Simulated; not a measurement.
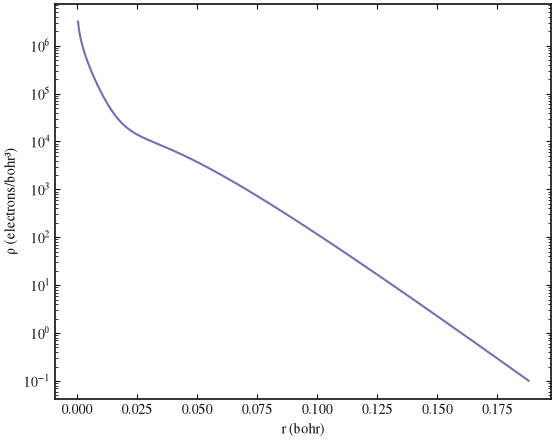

System: the Am⁸⁶⁺ ion, configuration [He] 2s2 2p5 (2p1/2: 2, 2p3/2: 3). Method: Dirac Kohn-Sham, LB94 model potential, spin-unpolarised, spherical densities, finite nucleus; computed with the in-house radial solver.

The plot shows the electron density ρ(r) on a logarithmic scale.

Read the plot.

Answer. The density falls from 3.2×10⁶ electrons/bohr³ at the inner end (r = 0.00053 bohr) to 0.001 at r = 0.244 bohr, a common measure of the size of an atom or ion. The steps in the slope mark the shells; the radial density has its minima at 0.021 bohr.

Run time: the run behind this took 0.02 s on one thread (processor not recorded).
